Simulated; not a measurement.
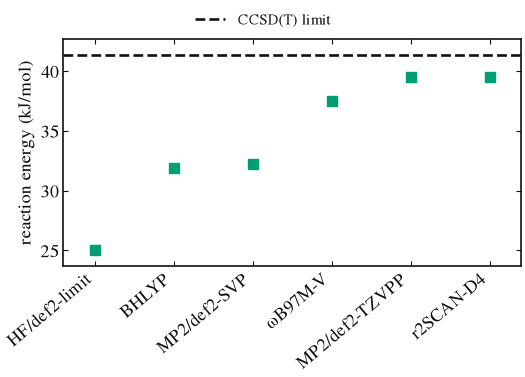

Electronic reaction energy of CH₄F₂SSn (C[S][SnH]([F])[F]) + H₂O (O) → SnH₂OF₂ ([OH][SnH]([F])[F]) + CH₄S (CS) (SMILES in brackets) at several levels (functionals in def2-TZVPP unless a basis is named), isolated molecules at PBE0-D4 triple-zeta geometries, minima by their frequencies, no zero-point or thermal terms. The line is frozen-core CCSD(T) at the basis limit (MP2 extrapolated from triple and quadruple zeta, plus CCSD(T) less MP2 in a smaller set). No dispersion term is added to BHLYP. The distance of MP2/def2-SVP and MP2/def2-TZVPP to the limit includes basis error. Core potentials past Kr. The limit lies 5.9 kJ/mol from CCSD(T)/def2-TZVPP, so the line itself is uncertain by a part of that.

### What do zero-point energy and temperature add?

Zero-point change −3.6 kJ/mol; at 298.15 K and 1 bar the CCSD(T) limit plus thermal terms gives an enthalpy of reaction of 34.5 and a free energy of 31.7 kJ/mol (harmonic PBE0-D4 modes, ideal gas).

### Which level comes closest to the line (CCSD(T) limit), and which misses most?

Closest r2SCAN-D4 (39.5 kJ/mol) and MP2/def2-TZVPP (39.5 kJ/mol), against 41.4 kJ/mol; farthest HF/def2-limit (25.0 kJ/mol).

Known limits of this run: outer-core shells are correlated without core-valence functions, which makes the correlated values less sure; spin-orbit coupling is left out, and with Sn it can shift these values; one conformer of each flexible molecule.
